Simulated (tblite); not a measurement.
**TaNHBr3 (SMILES [NH]=[Ta]([Br])([Br])[Br]) at GFN1-xTB**

Aim: the vertical ionisation energy of TaNHBr3 at GFN1-xTB, from 2 runs. 

The results are computed with tblite 0.8.0.

6 further runs of the same task are left out: 1 that didn't finish, 5 set aside as unsound or not needed.

## Step 1: Starting point

TaNHBr3 has 6 atoms, charge 0, and is taken as a singlet. As SMILES, `[NH]=[Ta]([Br])([Br])[Br]`. Geometry: a GFN2-xTB relaxation, a rough one for these elements and not checked as a minimum.

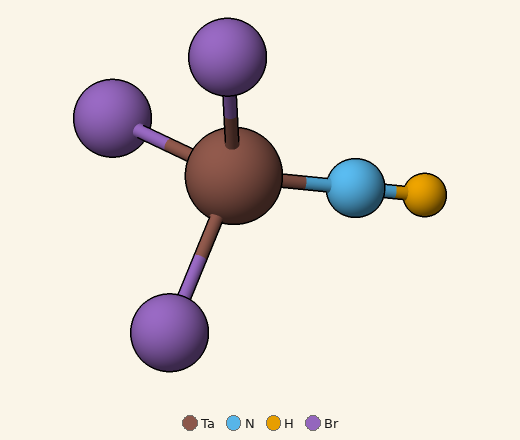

The structure, seen from a chosen angle (tantalum brown, nitrogen blue, hydrogen amber, bromine purple).

## Step 2: Energy and gradient at GFN1-xTB

The input, script.py:

```python
import json
import numpy as np
from tblite.interface import Calculator
from tblite.interface import symbols_to_numbers

geometry = """
Ta    -0.003980    -0.000670    -0.293040
N      0.018190     0.008260     1.484490
H      0.031800     0.013620     2.495440
Br     2.237830    -0.002420    -1.257810
Br    -1.146120     1.940230    -1.227080
Br    -1.137730    -1.959020    -1.201990
"""
lines = [l.split() for l in geometry.strip().splitlines()]
symbols = [l[0] for l in lines]
numbers = np.array(symbols_to_numbers(symbols))
positions = np.array([l[1:4] for l in lines], float) / 0.52917721

calculator = Calculator("GFN1-xTB", numbers, positions, charge=0, uhf=0)
sp = calculator.singlepoint()

print(f"E(total): {sp.get('energy') * 2625.4996:.8f} kJ/mol")
eps = np.atleast_2d(sp.get("orbital-energies")) * 27.211386
occ = np.atleast_2d(sp.get("orbital-occupations"))
filled = occ.sum(axis=0) if eps.shape[0] == 1 else occ[0]
homo = np.nonzero(filled > 0.5)[0].max()
print(f"HOMO {eps[0, homo]:.4f} eV")
if homo + 1 < eps.shape[1]:
    print(f"LUMO {eps[0, homo + 1]:.4f} eV, gap {eps[0, homo + 1] - eps[0, homo]:.4f} eV")
mu = sp.get("dipole") * 2.541746
print(f"Dipole moment: {np.linalg.norm(mu):.4f} D, components " + " ".join(f"{c:.4f}" for c in mu))
q = sp.get("charges")
g = sp.get("gradient")
print("atom     charge      dE/dx        dE/dy        dE/dz   (Eh/bohr)")
for i, s in enumerate(symbols):
    print(f"{s:<2}{i + 1:<3} {q[i]:9.4f} {g[i, 0]:12.7f} {g[i, 1]:12.7f} {g[i, 2]:12.7f}")
print(f"gradient norm {np.linalg.norm(g):.6f} Eh/bohr")
out = {k: np.asarray(sp.get(k)).tolist() for k in ("energy", "gradient", "charges", "dipole", "orbital-energies", "orbital-occupations")}
out.update(symbols=symbols, positions=(positions * 0.529177210903).tolist())
json.dump(out, open("results.json", "w"))
```

Command:

```sh
$ python script.py
```

The program printed:

```text
------------------------------------------------------------
  cycle        total energy    energy error   density error
------------------------------------------------------------
      1     -17.22877180265  -1.7320361E+01   7.9184520E-01
      2     -17.45509096957  -2.2631917E-01   3.7991885E-01
      3     -17.48388788779  -2.8796918E-02   2.1158199E-01
      4     -17.41918828357   6.4699604E-02   1.8865089E-01
      5     -17.49448697153  -7.5298688E-02   2.8684302E-02
      6     -17.49482771609  -3.4074456E-04   1.8132864E-02
      7     -17.49500282282  -1.7510673E-04   1.2462834E-03
      8     -17.49500320333  -3.8050489E-07   7.7451030E-04
      9     -17.49500322448  -2.1154676E-08   8.2611038E-04
     10     -17.49500356023  -3.3574753E-07   4.8651840E-06
------------------------------------------------------------

 total:                                   0.009 sec
E(total): -45933.12484938 kJ/mol
HOMO -11.2568 eV
LUMO -8.3621 eV, gap 2.8946 eV
Dipole moment: 0.9956 D, components 0.0106 0.0138 0.9954
atom     charge      dE/dx        dE/dy        dE/dz   (Eh/bohr)
Ta1      0.8021   -0.0007644    0.0001610   -0.0038692
N 2     -0.5675   -0.0000729   -0.0000452   -0.0001659
H 3      0.2461    0.0000149   -0.0000049   -0.0015337
Br4     -0.1605   -0.0117623   -0.0000167    0.0017924
Br5     -0.1601    0.0063563   -0.0109310    0.0019757
Br6     -0.1601    0.0062284    0.0108368    0.0018006
gradient norm 0.021973 Eh/bohr
```

It took 0.16 s on 1 thread of Intel Xeon Platinum 8259CL at 2.50GHz (Skylake/Cascade Lake), shared host.

## Step 3: The doublet cation: the response to a field at GFN1-xTB

The input, start.xyz:

```xyz
6
start geometry
Ta    -0.003980    -0.000670    -0.293040
N      0.018190     0.008260     1.484490
H      0.031800     0.013620     2.495440
Br     2.237830    -0.002420    -1.257810
Br    -1.146120     1.940230    -1.227080
Br    -1.137730    -1.959020    -1.201990
```

The input, job.py:

```python
import json
import numpy as np
from tblite.interface import Calculator
from tblite.library import ffi
from tblite.interface import symbols_to_numbers

symbols = list(map(str, np.loadtxt("start.xyz", skiprows=2, usecols=0, dtype=str, ndmin=1)))
numbers = np.array(symbols_to_numbers(symbols))
positions = np.loadtxt("start.xyz", skiprows=2, usecols=(1, 2, 3), ndmin=2) / 0.52917721

def dipole(field):
    calc = Calculator("GFN1-xTB", numbers, positions, charge=1, uhf=1)
    calc.set("verbosity", 0)
    calc.set("accuracy", 0.01)
    calc.set("mixer-damping", 0.2)
    calc.add("electric-field", ffi.new("double[3]", list(field)))
    return calc.singlepoint()

F = 0.0005  # field step, atomic units
wfn = dipole([0.0, 0.0, 0.0])
alpha = np.array([(dipole(F * v).get('dipole') - dipole(-F * v).get('dipole')) / (2 * F) for v in np.eye(3)])
print(f"E = {wfn.get('energy'):.8f} Eh")
print("polarizability tensor (bohr^3)")
for row in alpha:
    print("".join(f"{v:12.4f}" for v in row))
w = np.linalg.eigvalsh((alpha + alpha.T) / 2)
print("principal values", np.round(w, 3), " isotropic %.3f" % w.mean())
out = {k: np.asarray(wfn.get(k)).tolist() for k in ("energy", "gradient", "charges", "dipole", "orbital-energies", "orbital-occupations")}
out.update(symbols=symbols, positions=(positions * 0.529177210903).tolist(), alpha=alpha.tolist())
json.dump(out, open("results.json", "w"))
```

Command:

```sh
$ python job.py
```

The program printed:

```text
E = -16.97613308 Eh
polarizability tensor (bohr^3)
    185.3324      0.0229     -0.0359
      0.0224    185.1551     -0.0111
     -0.0394     -0.0135    188.2814
principal values [185.152 185.335 188.282]  isotropic 186.256
```

Wall time 0.28 s (1 thread of Intel Xeon Platinum 8259CL at 2.50GHz (Skylake/Cascade Lake), shared host).

## Step 4: Results

Level: GFN1-xTB.

| quantity | value |
| --- | --- |
| singlet TaNHBr3: total energy | -17.49500 Eh |
| singlet TaNHBr3: dipole moment | 1.00 D |
| singlet TaNHBr3: HOMO energy | -11.26 eV |
| singlet TaNHBr3: LUMO energy | -8.36 eV |
| singlet TaNHBr3: HOMO–LUMO gap | 2.89 eV |
| singlet TaNHBr3: largest force on an atom | 0.658 eV/Å |
| doublet cation: total energy | -16.97613 Eh |
| doublet cation: HOMO energy (as the program lists it) | -17.06 eV |
| doublet cation: LUMO energy (as the program lists it) | -13.78 eV |
| doublet cation: largest force on an atom | 1.090 eV/Å |
| doublet cation: mean static polarisability | 186.3 bohr³ |
| vertical ionisation energy (to the doublet cation) | 14.119 eV |

In words: Removing an electron at fixed nuclei costs 14.12 eV (1362 kJ/mol). The largest force (singlet TaNHBr3) is 0.66 eV/Å: the shape isn't a stationary point for this species at this level. xTB total energies overstate such differences by several eV unless an empirical shift is taken off; none is applied here.
